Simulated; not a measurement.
# Li2O (111) on Al(111): work function and capacitance, part 7 of 7

How does Li2O (111) on Al(111) act as a gate dielectric or work-function layer?

Plane-wave DFT, PBE-D3(BJ), built-in PAW.

So far, work function, upper face (eV): step 2 (the bare metal) 4.06; step 3 (25 atoms, units 1) 2.96; step 8 (34 atoms, units 2) 2.81; step 13 (43 atoms, units 3) 2.79.

### Step 14. Atoms held, 43 atoms, units 3, field 0.1 V/Å

Contents of input.yaml:

```yaml
crystal:
  lattice:
    - [5.6583213037, 7.0e-10, 0.0]
    - [-2.8291606525, 4.9002499914, 0.0]
    - [0.0, 0.0, 33.8433926076]
  atoms:
    - { symbol: Al, position: [0.0, 0.0, 0.2659307861] }
    - { symbol: Al, position: [0.0, 0.5, 0.2659307861] }
    - { symbol: Al, position: [0.5, 0.0, 0.2659307861] }
    - { symbol: Al, position: [0.5, 0.5, 0.2659307861] }
    - { symbol: Al, position: [0.3333333333, 0.1666666667, 0.3356972058] }
    - { symbol: Al, position: [0.3333333333, 0.6666666667, 0.3356972058] }
    - { symbol: Al, position: [0.8333333333, 0.1666666667, 0.3356972058] }
    - { symbol: Al, position: [0.8333333333, 0.6666666667, 0.3356972058] }
    - { symbol: Al, position: [0.1666666667, 0.3333333333, 0.4030192769] }
    - { symbol: Al, position: [0.1628016862, 0.8318547382, 0.4024189666] }
    - { symbol: Al, position: [0.669053052, 0.3371983138, 0.4024189666] }
    - { symbol: Al, position: [0.6681452618, 0.830946948, 0.4024189666] }
    - { symbol: Al, position: [-0.0053244719, 0.0002364851, 0.4723925996] }
    - { symbol: Al, position: [0.005560957, 0.5053244719, 0.4723925996] }
    - { symbol: Al, position: [0.5, 0.0, 0.4666935232] }
    - { symbol: Al, position: [0.4997635149, 0.494439043, 0.4723925996] }
    - { symbol: Li, position: [0.1666666667, 0.3333333333, 0.5467014107] }
    - { symbol: Li, position: [0.5, 0.0, 0.5474874034] }
    - { symbol: Li, position: [0.8333333333, 0.6666666667, 0.546641626] }
    - { symbol: O, position: [0.1652886179, 0.6654574635, 0.5657159744] }
    - { symbol: O, position: [0.5001688455, 0.3347113821, 0.5657159744] }
    - { symbol: O, position: [0.8345425365, -0.0001688455, 0.5657159744] }
    - { symbol: Li, position: [0.1653892507, -0.000112126, 0.5846022302] }
    - { symbol: Li, position: [0.500112126, 0.6655013768, 0.5846022302] }
    - { symbol: Li, position: [0.8344986232, 0.3346107493, 0.5846022302] }
    - { symbol: Li, position: [0.1665399936, 0.6665648239, 0.623656002] }
    - { symbol: Li, position: [0.5000248303, 0.3334600064, 0.623656002] }
    - { symbol: Li, position: [0.8334351761, -2.48303e-05, 0.623656002] }
    - { symbol: O, position: [0.1668303167, 2.62501e-05, 0.6426463065] }
    - { symbol: O, position: [0.4999737499, 0.6668040666, 0.6426463065] }
    - { symbol: O, position: [0.8331959334, 0.3331696833, 0.6426463065] }
    - { symbol: Li, position: [0.1666666667, 0.3333333333, 0.661776183] }
    - { symbol: Li, position: [0.5, 0.0, 0.6617668319] }
    - { symbol: Li, position: [0.8333333333, 0.6666666667, 0.6617778217] }
    - { symbol: Li, position: [0.1667476122, 1.09586e-05, 0.700431686] }
    - { symbol: Li, position: [0.4999890414, 0.6667366536, 0.700431686] }
    - { symbol: Li, position: [0.8332633464, 0.3332523878, 0.700431686] }
    - { symbol: O, position: [0.1666666667, 0.3333333333, 0.7201936978] }
    - { symbol: O, position: [0.5, 0.0, 0.7202100147] }
    - { symbol: O, position: [0.8333333333, 0.6666666667, 0.7201908892] }
    - { symbol: Li, position: [0.1666380376, 0.6666416481, 0.7379549599] }
    - { symbol: Li, position: [0.5000036106, 0.3333619624, 0.7379549599] }
    - { symbol: Li, position: [0.8333583519, -3.6106e-06, 0.7379549599] }
kpoints:
  mp_grid: { grid: [6, 6, 1] }
hamiltonian:
  xc: pbe
  dispersion: d3bj
scf:
  occupations: { method: fermi_dirac, width: 0.1 }
  convergence: { dr2_threshold: 1.0e-10 }
efield:
  axis: 3
  dipole_correction: true
  ramp_position: 0.97
  ramp_width: 0.06
  amplitude: 0.1
output:
  write_potential: true
  write_density: true
  volumetric_format: npy
```

Launch:

```sh
> dft run input.yaml --threads 4 --pin off --max-ram 8192MiB --backend cpu --events-out ev --progress --plain --runs-dir out
```

Numbers of over 12 decimals in the logs are rounded to 6 here.

Output:

```text
[...]
Crystal: 43 atoms, lattice volume = 938.382 Å³
Basis set: ecut = 420 eV, 18329 PW (Γ)
Bands: 121, of which v1, the nominal top of the filled ones, is band 78 counted from 1 (77 counted from 0)
Symmetry: 3 space group operations
[...]
k-points: 8 of 36 (time reversal used)
[...]
k-point 0: bands = [... 74 lower, 0.1596, 0.3949, 0.3949, 1.1746, 1.3419, 1.4717, 1.4847, 1.4847, ... 39 higher]
  k-point 1: bands = [... 74 lower, 0.3232, 0.3368, 0.3776, 0.7688, 0.8991, 1.3116, 1.3599, 2.0059, ... 39 higher]
  k-point 2: bands = [... 74 lower, 0.5874, 0.6383, 1.1615, 1.7040, 1.7791, 1.7908, 2.2056, 2.3270, ... 39 higher]
  k-point 7: bands = [... 74 lower, 0.2371, 0.8387, 0.8487, 1.9330, 2.6670, 2.7194, 2.7940, 3.4041, ... 39 higher]
[key lines of the parts left out:]
SCF converged after 26 iterations
Free energy (F): -17424.820897 eV
Fermi energy:    1.521720 eV
Dipole field:    D = 0.084196 V/Å  (p = 0.436626 e·Å, saw-weighted, corrected)
```

Elapsed: 5 min, on 4 threads of AMD EPYC (Zen 3), shared host; peak memory 2.7 GiB.

The dipole is 0.437 e·Å.

### Step 15. Single point, 43 atoms, units 3, field -0.1 V/Å

Changes to input.yaml since step 14:

```diff
@@ -62,3 +62,3 @@
   ramp_width: 0.06
-  amplitude: 0.1
+  amplitude: -0.1
 output:
```

Output:

```text
[...]
Crystal: 43 atoms, lattice volume = 938.382 Å³
Basis set: ecut = 420 eV, 18329 PW (Γ)
Bands: 121, of which v1, the nominal top of the filled ones, is band 78 counted from 1 (77 counted from 0)
Symmetry: 3 space group operations
[...]
k-points: 8 of 36 (time reversal used)
[...]
k-point 0: bands = [... 74 lower, 0.1533, 0.2828, 0.2828, 1.3630, 1.5347, 1.6638, 1.6758, 1.6758, ... 39 higher]
  k-point 1: bands = [... 74 lower, 0.3327, 0.5126, 0.5646, 0.9597, 1.0880, 1.5035, 1.5518, 2.1992, ... 39 higher]
  k-point 2: bands = [... 74 lower, 0.7743, 0.8248, 1.3527, 1.8999, 1.9725, 1.9825, 2.3979, 2.5204, ... 39 higher]
  k-point 7: bands = [... 74 lower, 0.3814, 1.0274, 1.0418, 2.1244, 2.8653, 2.9180, 2.9940, 3.5956, ... 39 higher]
[key lines of the parts left out:]
SCF converged after 24 iterations
Free energy (F): -17424.784164 eV
Fermi energy:    1.714180 eV
Dipole field:    D = -0.013332 V/Å  (p = -0.069137 e·Å, saw-weighted, corrected)
```

Elapsed: 5.9 min, on 4 threads; peak memory 2.7 GiB.

The dipole is -0.0691 e·Å.

### Step 16. Field on, atoms free, 43 atoms, units 3, field 0.1 V/Å

The same pair of relaxations in the field for this thickness.

Changes to input.yaml since step 15:

```diff
@@ -62,3 +62,7 @@
   ramp_width: 0.06
-  amplitude: -0.1
+  amplitude: 0.1
+relax:
+  f_tol: 0.001
+  max_steps: 60
+  constraints: [{ sites: [0, 1, 2, 3, 4, 5, 6, 7] }]
 output:
```

Output:

```text
[...]
Crystal: 43 atoms, lattice volume = 938.382 Å³
Basis set: ecut = 420 eV, 18329 PW (Γ), exchange–correlation on 80×80×480 points (8 copies of the dense FFT grid, shifted against one another)
Bands: 121, of which v1, the nominal top of the filled ones, is band 78 counted from 1 (77 counted from 0)
Symmetry: 3 space group operations
[...]
- { symbol: Li, position: [0.833277, 0.333268, 0.700250] }
    - { symbol: O, position: [0.166667, 0.333333, 0.719895] }
    - { symbol: O, position: [0.500000, -7.932332533382313e-18, 0.719912] }
    - { symbol: O, position: [0.833333, 0.666667, 0.719892] }
    - { symbol: Li, position: [0.166648, 0.666651, 0.737855] }
    - { symbol: Li, position: [0.500002, 0.333352, 0.737855] }
    - { symbol: Li, position: [0.833349, -2.176676824182921e-6, 0.737855] }
[key lines of the parts left out:]
SCF converged after 8 iterations
Free energy (F): -17424.821553 eV
Fermi energy:    1.579164 eV
Dipole field:    D = 0.088960 V/Å  (p = 0.461331 e·Å, saw-weighted, corrected)
```

Elapsed: 11 min, on 4 threads; peak memory 2.5 GiB.

The relaxation took 6 steps and lowered the energy by 0.0012 eV; the largest force on the free atoms ends at 1.5e-4 eV/Å.

The dipole is 0.461 e·Å.

### Step 17. Field on, atoms free, 43 atoms, units 3, field -0.1 V/Å

The opposite sign, again from the field-free geometry; the difference of the two cancels what relaxes without a field.

Changes to input.yaml since step 16:

```diff
@@ -62,3 +62,3 @@
   ramp_width: 0.06
-  amplitude: 0.1
+  amplitude: -0.1
 relax:
```

Output:

```text
[...]
Crystal: 43 atoms, lattice volume = 938.382 Å³
Basis set: ecut = 420 eV, 18329 PW (Γ), exchange–correlation on 80×80×480 points (8 copies of the dense FFT grid, shifted against one another)
Bands: 121, of which v1, the nominal top of the filled ones, is band 78 counted from 1 (77 counted from 0)
Symmetry: 3 space group operations
[...]
- { symbol: Li, position: [0.833283, 0.333274, 0.700714] }
    - { symbol: O, position: [0.166667, 0.333333, 0.720595] }
    - { symbol: O, position: [0.500000, -7.574949834737722e-18, 0.720611] }
    - { symbol: O, position: [0.833333, 0.666667, 0.720593] }
    - { symbol: Li, position: [0.166646, 0.666649, 0.738157] }
    - { symbol: Li, position: [0.500003, 0.333354, 0.738157] }
    - { symbol: Li, position: [0.833351, -3.1103790165119497e-6, 0.738157] }
[key lines of the parts left out:]
SCF converged after 8 iterations
Free energy (F): -17424.784854 eV
Fermi energy:    1.654684 eV
Dipole field:    D = -0.018203 V/Å  (p = -0.094398 e·Å, saw-weighted, corrected)
```

Wall time 8.3 min (4 threads); peak memory 2.5 GiB.

The relaxation took 5 steps and lowered the energy by 0.0013 eV; the largest force on the free atoms ends at 9.6e-4 eV/Å.

The dipole is -0.0944 e·Å.

### Step 18. Work function against thickness

This step: plane-wave DFT, PBE-D3(BJ), built-in PAW; work function against the film's thickness.

The runs are now put side by side.

The work function, upper face by units of the film:

```csv
units of the film,"work function, upper face (eV)"
0.00,4.06
1.00,2.96
2.00,2.81
3.00,2.79
```

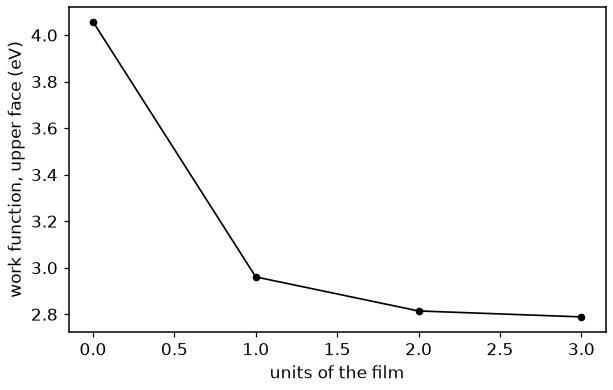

Work function, upper face, plotted against units of the film.

The dipole along the normal by units of the film:

```csv
units of the film,dipole along the normal (e·Å)
0.00,-0.00103
1.00,0.160
2.00,0.180
3.00,0.184
```

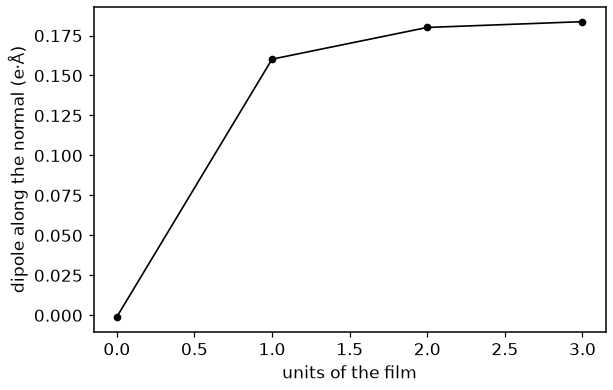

Dipole along the normal against units of the film.

### Step 19. The same run with other settings

This step: plane-wave DFT, PBE-D3(BJ), built-in PAW.

System of this step: 1 unit of Li2O (111) on Al(111). The cell holds 25 atoms: 16 Al, 6 Li and 3 O. Its edges and angles: a = 5.658 Å, b = 5.658 Å, c = 28.509 Å, α = 90.0°, β = 90.0°, γ = 120.0°. Regions: metal, 16 atoms (16 Al); film, 9 atoms (6 Li and 3 O). Vacuum lies along c.

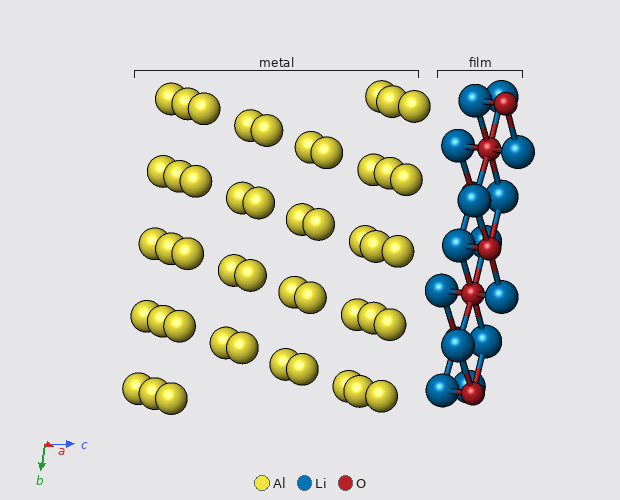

The cell of this step (aluminium yellow, lithium blue, oxygen red). 1×2×1 cells are drawn. Some periodic images of atoms are drawn too.

An input spoilt on purpose, to show how the run answers: it repeats the earlier run at 0.1 V/Å, 1 unit with efield.ramp_width from 0.0638 to 0.9, and scf.max_iter set to 75.

Contents of input.yaml:

```yaml
crystal:
  lattice:
    - [5.6583213037, 7.0e-10, 0.0]
    - [-2.8291606525, 4.9002499914, 0.0]
    - [0.0, 0.0, 28.5086761203]
  atoms:
    - { symbol: Al, position: [0.0, 0.0, 0.3156933686] }
    - { symbol: Al, position: [0.0, 0.5, 0.3156933686] }
    - { symbol: Al, position: [0.5, 0.0, 0.3156933686] }
    - { symbol: Al, position: [0.5, 0.5, 0.3156933686] }
    - { symbol: Al, position: [0.3333333333, 0.1666666667, 0.3985149042] }
    - { symbol: Al, position: [0.3333333333, 0.6666666667, 0.3985149042] }
    - { symbol: Al, position: [0.8333333333, 0.1666666667, 0.3985149042] }
    - { symbol: Al, position: [0.8333333333, 0.6666666667, 0.3985149042] }
    - { symbol: Al, position: [0.1666666667, 0.3333333333, 0.4785902971] }
    - { symbol: Al, position: [0.1629161851, 0.8318006246, 0.4778720104] }
    - { symbol: Al, position: [0.6688844395, 0.3370838149, 0.4778720104] }
    - { symbol: Al, position: [0.6681993754, 0.8311155605, 0.4778720104] }
    - { symbol: Al, position: [-0.0051711195, 0.0002053496, 0.5610781769] }
    - { symbol: Al, position: [0.0053764691, 0.5051711195, 0.5610781769] }
    - { symbol: Al, position: [0.5, 0.0, 0.554392968] }
    - { symbol: Al, position: [0.4997946504, 0.4946235309, 0.5610781769] }
    - { symbol: Li, position: [0.1666666667, 0.3333333333, 0.6501075536] }
    - { symbol: Li, position: [0.5, 0.0, 0.6510348581] }
    - { symbol: Li, position: [0.8333333333, 0.6666666667, 0.6500180347] }
    - { symbol: O, position: [0.1653795427, 0.6655401207, 0.673774771] }
    - { symbol: O, position: [0.500160578, 0.3346204573, 0.673774771] }
    - { symbol: O, position: [0.8344598793, -0.000160578, 0.673774771] }
    - { symbol: Li, position: [0.1650960835, -0.0001709526, 0.6945348488] }
    - { symbol: Li, position: [0.5001709526, 0.6652670362, 0.6945348488] }
    - { symbol: Li, position: [0.8347329638, 0.3349039165, 0.6945348488] }
kpoints:
  mp_grid: { grid: [6, 6, 1] }
hamiltonian:
  xc: pbe
  dispersion: d3bj
scf:
  occupations: { method: fermi_dirac, width: 0.1 }
  convergence: { dr2_threshold: 1.0e-10 }
  max_iter: 75
efield:
  axis: 3
  dipole_correction: true
  ramp_position: 0.9744
  ramp_width: 0.9
  amplitude: 0.1
output:
  write_potential: true
  write_density: true
  volumetric_format: npy
```

Output:

```text
Engine: dft, x86_64-unknown-linux-gnu
Pseudopotentials: kind: paw
Pseudopotential: Al, paw, valence charge 3, recommended cutoff 420 eV (normal), Al.paw
Pseudopotential: Li, paw, valence charge 3, recommended cutoff 420 eV (normal), Li.paw
Pseudopotential: O, paw, valence charge 6, recommended cutoff 420 eV (normal), O.paw
Functional definition: PBE
  parameter kappa = 0.804
  parameter beta = 0.066725
  exchange = pbe_x(kappa = kappa, mu = beta*pi^2/3)
  correlation = pbe_c(beta = beta)
Crystal: 25 atoms, lattice volume = 790.465 Å³
Basis set: ecut = 420 eV, 15479 PW (Γ)
Bands: 67, of which v1, the nominal top of the filled ones, is band 42 counted from 1 (41 counted from 0)
Symmetry: 3 space group operations
Space group: P3 (ITA 143), of the structure as read, at distance tolerance 9.2e-5 Å
k-points: 8 of 36 (time reversal used)
Non-local potential: Al, projectors of the file, l = 0: 2, l = 1: 2, l = 2: 1
Non-local potential: Li, projectors of the file, l = 0: 3, l = 1: 2, l = 2: 1
Non-local potential: O, projectors of the file, l = 0: 2, l = 1: 2, l = 2: 1
PAW form: soft (Blöchl's): semilocal exchange-correlation on the pseudo side does not see the compensation charge
PAW one-centre angular grid: Al, 110 points (default); XC on 64 Gauss nodes
PAW one-centre angular grid: Li, 110 points (default); XC on 64 Gauss nodes
PAW one-centre angular grid: O, 110 points (default); XC on 64 Gauss nodes
Initial density: superposition of atomic densities (neutral atoms: chi_scale 0, normalization atom, screened)
Initial wavefunctions: pseudopotential atomic-orbital guess
Functional: x = pbe(κ = 0.804, μ = 0.219515), c = pbe(β = 0.066725)
Error: efield: ion 0 (Al) at fractional coordinate 0.3157 along the field axis lies inside the sawtooth ramp with 2 of the planes that the density is read on at each end, [0.9640, 0.8848] — the ramp must sit in vacuum (an ion there feels the fictitious reversed slope); set or move the ramp (efield.ramp_position / ramp_width) or move the geometry
```

The job ended after 0.81 s (4 threads; peak memory 0.58 GiB).

The input was rejected at the start.

The program's message: “Error: efield: ion 0 (Al) at fractional coordinate 0.3157 along the field axis lies inside the sawtooth ramp with 2 of the planes that the density is read on at each end, [0.9640, 0.8848] — the ramp m …”

The fault put into the input: a ramp so wide that it reaches the atoms.

### Step 20. The same run with other settings

Another changed input: it repeats the earlier run at 0.1 V/Å, 1 unit with accuracy to low.

Changes to input.yaml since step 19:

```diff
@@ -39,3 +39,2 @@
   convergence: { dr2_threshold: 1.0e-10 }
-  max_iter: 75
 efield:
@@ -44,3 +43,3 @@
   ramp_position: 0.9744
-  ramp_width: 0.9
+  ramp_width: 0.0638
   amplitude: 0.1
@@ -50 +49,2 @@
   volumetric_format: npy
+accuracy: low
```

Output:

```text
[...]
Crystal: 25 atoms, lattice volume = 790.465 Å³
Basis set: ecut = 420 eV, 15479 PW (Γ)
Bands: 67, of which v1, the nominal top of the filled ones, is band 42 counted from 1 (41 counted from 0)
Symmetry: 3 space group operations
[...]
k-points: 8 of 36 (time reversal used)
[...]
SCF iter   1: F=—  HF=-11555.662929 eV  |F-HF|=—  |Δ(HF+E_count)|=         —  Δρ=5.72e-2  dr2=7.12e1  ethr=3.10e-3  p=0.215 e·Å  D=4.93e-2 V/Å  ΔV_dip=-1.41 eV  dr2_dipole=1.66e1  V_vac-E_F(+/−)=7.60/6.40 eV  ⟨swp⟩=11.8  Hψ=3393  notcnv=0  defer=15
[...]
SCF iter  16: F=-11541.101461 eV  HF=-11541.101461 eV  |F-HF|=0.00e0  |Δ(HF+E_count)|=  9.09e-12  Δρ=2.91e-8  dr2=1.04e-11  ethr=1.00e-12  p=0.362 e·Å  D=8.28e-2 V/Å  ΔV_dip=-2.36 eV  dr2_dipole=4.43e-13  V_vac-E_F(+/−)=3.64/3.39 eV  ⟨swp⟩=25.5  Hψ=3349  notcnv=0
SCF 1 converged in 16 iterations: F = -11541.101461 eV  dr2 = 1.04e-11
[...]
SCF converged after 16 iterations
Free energy (F): -11541.101461 eV
[...]
Internal energy: -11540.854391 eV  (E = F + TS)
E sigma→0 (E₀):  -11540.977926 eV
Entropy (-TS):   -0.247070 eV (-9.883 meV/atom)
Fermi energy:    1.039570 eV
Dipole field:    D = 0.082798 V/Å  (p = 0.361696 e·Å, saw-weighted, corrected)
Work function:   not extracted (applied field tilts the vacuum); planar V_es + V_field profile in the machine report
[...]
--- Band table (eV; the first three rows and the last of 8) ---
  k-point 0: bands = [... 38 lower, -0.5213, -0.1770, -0.1770, 0.6151, 0.8628, 0.9928, 1.0084, 1.0084, ... 21 higher]
  k-point 1: bands = [... 38 lower, -0.2482, -0.1363, -0.0703, 0.2918, 0.4385, 0.7721, 0.8833, 1.5320, ... 21 higher]
  k-point 2: bands = [... 38 lower, 0.1343, 0.1861, 0.6962, 1.1966, 1.2988, 1.3155, 1.7321, 1.8495, ... 21 higher]
  k-point 7: bands = [... 38 lower, -0.2136, 0.3617, 0.3732, 1.4558, 2.1807, 2.2315, 2.3066, 2.9172, ... 21 higher]
```

It took 63 s on 4 threads; peak memory 1.5 GiB; 3.7 min of CPU time.

```csv
quantity,this run,earlier run,difference
dipole along the normal (e·Å),0.3617,0.3617,0
```

The dipole moves by under 0.5 % or 5e-5 e·Å.

The change did no harm here.

### Step 21. What came out

```
work function of the strained metal : 4.06 eV
work function with 1 unit           : 2.96 eV
work function with 2 units          : 2.81 eV
work function with 3 units          : 2.79 eV
```

In words: The thickest film changes the work function by -1.27 eV, to 2.79 eV; no ε of the film was obtained. The change is set by the first layers and then levels off. A fall is what compression of the metal's electron tail, or electrons passing from film to metal, would give. In some field runs the program warns of electrons in the vacuum, so the response of those films is left out. Film thickness counts from the metal's top layer to the film's top atom, and the fit includes the thinnest film, which has no interior. The metal is strained by -1.2 % against its tabulated lattice to fit the film, and one registry was run.

[Logs are printed without paths, hosts, clocks, repeated set-up lines and the standing remarks that a program may print on its own settings, such as how far it seeks lower states.]

[Hosts, paths, dates, database ids (printed as entryN), source tags and the programs' standing remarks are cut or masked in the printed files.]

[Maps of the electrostatic potential energy from the program leave out the sawtooth potential of an applied field or a dipole correction, so their vacuum need not be flat; planar profiles and work functions include it.]
